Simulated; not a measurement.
# Nudged elastic band of BSiH₇ (part 1 of 2)

BSiH₇, computed with RKS PBE0-D4/def2-SVP.

The run did not end well. One setting was made poor on purpose. It belongs to a series of runs on one base structure; here: band between the two ends.

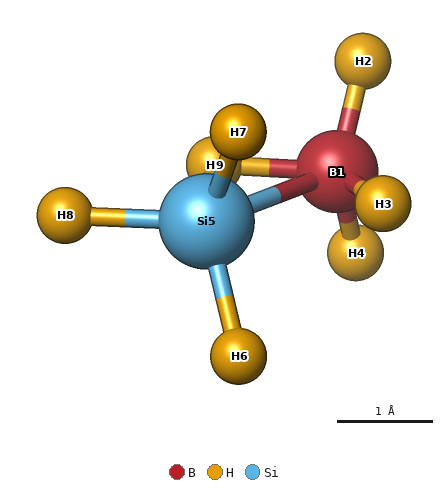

Fig. 1: The starting structure (ball-and-stick view, seen at an oblique angle; atoms are numbered from 1 in the order of the input).

The input
```yaml
crystal:
  periodic: [false, false, false]
  atoms:
    - { symbol: B, position_ang: [-0.118545, -0.078321, 0.346604] }
    - { symbol: H, position_ang: [0.57271, 0.760204, 0.87715] }
    - { symbol: H, position_ang: [0.583999, -0.731458, -0.434089] }
    - { symbol: H, position_ang: [-1.174894, 0.198685, -0.171911] }
    - { symbol: Si, position_ang: [0.200023, -2.176898, 0.793559] }
    - { symbol: H, position_ang: [-0.396763, -2.864726, -0.382037] }
    - { symbol: H, position_ang: [1.676563, -2.313051, 0.903997] }
    - { symbol: H, position_ang: [-0.390769, -2.81845, 2.016735] }
    - { symbol: H, position_ang: [-0.476623, -0.765786, 1.379793] }
basis:
  gaussian: { orbitals: def2-SVP }
hamiltonian:
  xc: pbe0
  dispersion: d4
neb:
  order_check: false
  images: 7
  f_tol: 0.05
  max_iterations: 3
  final_atoms:
    - { symbol: B, position_ang: [-0.1157562, -0.32878639, 0.19601324] }
    - { symbol: H, position_ang: [0.16904553, 0.65653267, 0.99580771] }
    - { symbol: H, position_ang: [0.68678076, -0.10110695, -0.67603518] }
    - { symbol: H, position_ang: [-1.30375613, -0.14394165, 0.09138393] }
    - { symbol: Si, position_ang: [0.13740932, -2.27185981, 0.75609049] }
    - { symbol: H, position_ang: [-0.30115973, -3.07953987, -0.42210134] }
    - { symbol: H, position_ang: [1.55781073, -2.6277573, 1.06626893] }
    - { symbol: H, position_ang: [-0.69599748, -2.66902072, 1.93433331] }
    - { symbol: H, position_ang: [0.3413242, -0.22432099, 1.3880399] }
  initial_path:
    images:
      - { positions_ang: [[-0.118545, -0.078321, 0.346604], [0.57271, 0.760204, 0.87715], [0.583999, -0.731458, -0.434089], [-1.174894, 0.198685, -0.171911], [0.200023, -2.176898, 0.793559], [-0.396763, -2.864726, -0.382037], [1.676563, -2.313051, 0.903997], [-0.390769, -2.81845, 2.016735], [-0.476623, -0.765786, 1.379793]] }
      - { positions_ang: [[-0.10807782, -0.06224568, 0.25590628], [0.42336777, 0.57318815, 1.03854051], [0.67099468, -0.54257003, -0.48715546], [-1.16255288, 0.13092672, -0.27272526], [0.18554869, -2.16467947, 0.77575966], [-0.4566985, -2.90461171, -0.31838301], [1.64463661, -2.36393399, 0.8475014], [-0.37897015, -2.66811326, 2.03661698], [-0.34254741, -0.78776174, 1.45373991]] }
      - { positions_ang: [[-0.09761064, -0.04617035, 0.16520856], [0.27402554, 0.38617231, 1.19993101], [0.75799035, -0.35368205, -0.54022192], [-1.15021175, 0.06316845, -0.37353953], [0.17107439, -2.15246093, 0.75796033], [-0.516634, -2.94449743, -0.25472901], [1.61271022, -2.41481699, 0.79100579], [-0.3671713, -2.51777653, 2.05649896], [-0.20847182, -0.80973747, 1.52768681]] }
      - { positions_ang: [[-0.08714346, -0.03009503, 0.07451084], [0.12468331, 0.19915646, 1.36132152], [0.84498603, -0.16479408, -0.59328838], [-1.13787063, -0.00458983, -0.47435379], [0.15660008, -2.1402424, 0.74016099], [-0.5765695, -2.98438314, -0.19107502], [1.58078384, -2.46569998, 0.73451019], [-0.35537245, -2.36743979, 2.07638093], [-0.07439623, -0.83171321, 1.60163372]] }
      - { positions_ang: [[-0.07667628, -0.01401971, -0.01618688], [-0.02465891, 0.01214061, 1.52271203], [0.93198171, 0.0240939, -0.64635485], [-1.12552951, -0.0723481, -0.57516806], [0.14212577, -2.12802387, 0.72236165], [-0.636505, -3.02426885, -0.12742102], [1.54885745, -2.51658298, 0.67801459], [-0.3435736, -2.21710306, 2.09626291], [0.05967937, -0.85368895, 1.67558063]] }
      - { positions_ang: [[-0.08644626, -0.09271138, 0.03686315], [0.0237672, 0.17323863, 1.39098595], [0.87068147, -0.00720631, -0.65377493], [-1.17008616, -0.09024649, -0.40853006], [0.14094666, -2.16398285, 0.73079386], [-0.55266868, -3.03808661, -0.2010911], [1.55109577, -2.54437656, 0.77507817], [-0.43167957, -2.33008247, 2.05578051], [0.13009057, -0.69634696, 1.60369544]] }
      - { positions_ang: [[-0.09621624, -0.17140305, 0.08991318], [0.07219331, 0.33433664, 1.25925987], [0.80938123, -0.03850652, -0.66119501], [-1.21464282, -0.10814488, -0.24189206], [0.13976755, -2.19994184, 0.73922607], [-0.46883236, -3.05190436, -0.27476118], [1.55333409, -2.57217014, 0.87214176], [-0.51978554, -2.44306189, 2.01529811], [0.20050178, -0.53900497, 1.53181026]] }
      - { positions_ang: [[-0.10598622, -0.25009472, 0.14296321], [0.12061942, 0.49543466, 1.12753379], [0.74808099, -0.06980673, -0.6686151], [-1.25919947, -0.12604326, -0.07525406], [0.13858844, -2.23590083, 0.74765828], [-0.38499605, -3.06572211, -0.34843126], [1.55557241, -2.59996372, 0.96920535], [-0.60789151, -2.55604131, 1.97481571], [0.27091299, -0.38166298, 1.45992508]] }
      - { positions_ang: [[-0.1157562, -0.32878639, 0.19601324], [0.16904553, 0.65653267, 0.99580771], [0.68678076, -0.10110695, -0.67603518], [-1.30375613, -0.14394165, 0.09138393], [0.13740932, -2.27185981, 0.75609049], [-0.30115973, -3.07953987, -0.42210134], [1.55781073, -2.6277573, 1.06626893], [-0.69599748, -2.66902072, 1.93433331], [0.3413242, -0.22432099, 1.3880399]] }
```

Run on 1 thread of Arm Neoverse V2, 24 GiB of memory available, shared host.

Launch command:
```bash
dft run input.yaml --threads 1 --pin off --max-ram 2048MiB --backend cpu --events-out ev --progress --plain --runs-dir out
```

The program's output
```
Engine: dft, aarch64-unknown-linux-gnu
Functional definition: PBE0
  parameter a = 0.25
  parameter kappa = 0.804
  parameter beta = 0.06672455060314922
  exchange = (1 - a)*pbe_x(kappa = kappa, mu = beta*pi^2/3) + a*exact_x
  correlation = pbe_c(beta = beta)
719 factors; integrals over basis functions are off by at most 6.4e-4 eV
mean field evaluation 1: about -8657.1234 eV, gradient 2.4e1 eV
mean field evaluation 2: about -8657.5098 eV, gradient 2.1e1 eV
mean field evaluation 4: about -8659.0375 eV, gradient 3.1e-1 eV
mean field evaluation 8: about -8659.0376 eV, gradient 1.2e-3 eV
mean field -8659.03759757 eV, -318.2137624043 hartree, gradient 5.3e-5 eV, S^2 0.000000; 0 other end points of the search recorded, 0 dependent functions left out
the calculation of the forces begins
reference -8659.03762293 eV, -318.2137633364 hartree; 13, 13 occupied and 54, 54 virtual orbitals, 719 factors
719 factors; integrals over basis functions are off by at most 1.8e-3 eV
mean field evaluation 16: about -8658.6942 eV, gradient 2.9e-1 eV
mean field -8658.69401132 eV, -318.2011358425 hartree, gradient 1.1e-5 eV, S^2 0.000000; 0 other end points of the search recorded, 0 dependent functions left out
[... from here on the field's lines of each further geometry are left out, up to the last ...]
NEB iter   1: max|band force component| = 3.524e0 eV/Å  barrier→ = 3.6583 eV  barrier← = 3.3163 eV  Δτ_max = 0.2000 Å  (188 SCF iters)
NEB iter   2: max|band force component| = 2.817e0 eV/Å  barrier→ = 2.2208 eV  barrier← = 1.8788 eV  Δτ_max = 0.2000 Å  (160 SCF iters)
the calculation of the forces begins
reference -8658.60988850 eV, -318.1980443858 hartree; 13, 13 occupied and 54, 54 virtual orbitals, 719 factors
these checks for a lower state are left out or cut short: starts, cluster_reference, orbital_swaps, neighbouring_geometries, increment
719 factors; integrals over basis functions are off by at most 1.8e-3 eV
mean field -8658.67609471 eV, -318.2004774192 hartree, gradient 2.1e-5 eV, S^2 0.000000; 0 other end points of the search recorded, 0 dependent functions left out
the calculation of the forces begins
reference -8658.67611948 eV, -318.2004783293 hartree; 13, 13 occupied and 54, 54 virtual orbitals, 719 factors
NEB iter   3: max|band force component| = 2.639e0 eV/Å  barrier→ = 1.2229 eV  barrier← = 0.8808 eV  Δτ_max = 0.2000 Å  (155 SCF iters)
```

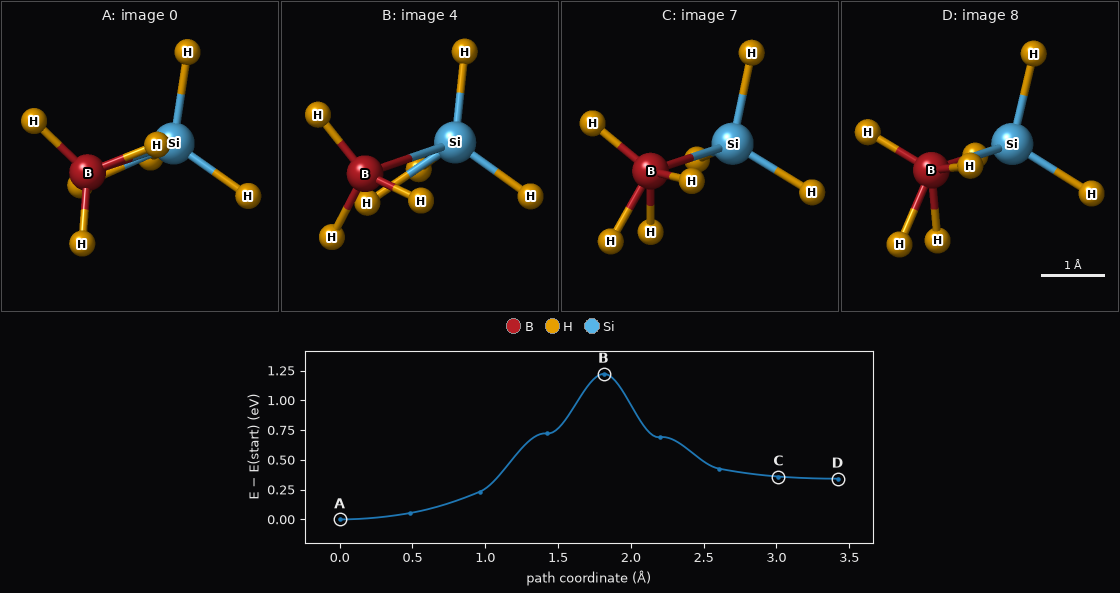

Fig. 2: Images of the last band (counted from 0; ball-and-stick, seen at a tilt) above the energy along the path; the line is a cubic interpolation that uses the forces. The highest image is number 4, 1.223 eV above the start and 0.881 eV above the end; the end lies 0.342 eV above the start. The path is 3.42 Å long. The band had not converged after 3 iterations.

Run time: the PBE0-D4/def2-SVP path search behind this (9 atoms in its input) lasted 31 s of wall time on one thread of Arm Neoverse V2. The machine was shared with other jobs. The program was a development build.
